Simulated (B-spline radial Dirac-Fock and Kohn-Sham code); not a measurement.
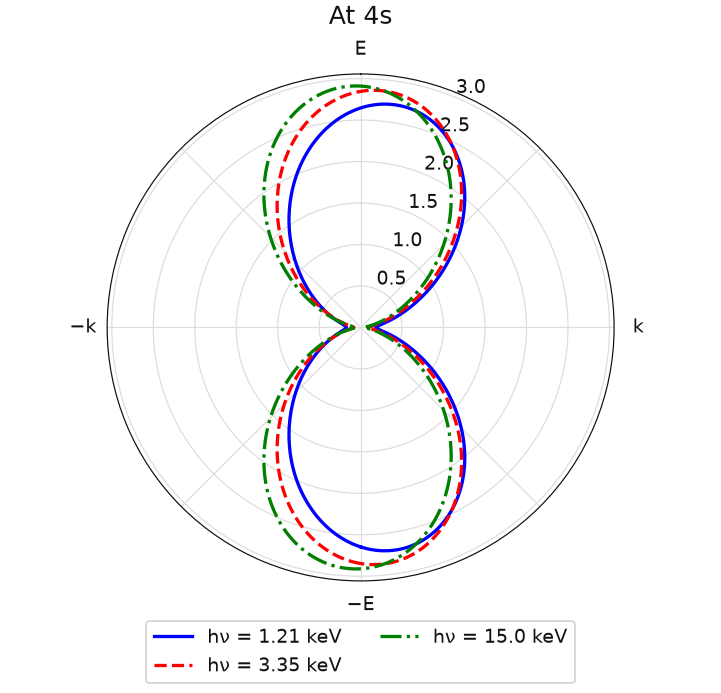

Angular distribution of photoelectrons from N1 (4s) in the plane of the polarisation E (up) and the photon direction k (right), relative to an isotropic one. It refers to neutral At. The calculation used a Dirac–Hartree–Slater potential; 1 + βP₂(cos θ) + (δ + γ cos²θ) sin θ cos φ with E1 and E1–E2 terms (a radial B-spline solver). Open shells are averaged over j.

What are β, γ and δ at 15.0 keV?

Answer. β = 1.910, γ = −0.159, δ = −0.005.

Is the pattern at 15.0 keV symmetric between forward and backward?

Answer. No: 45° forward of E it is 0.92 times the value 45° backward, from the non-dipole terms.
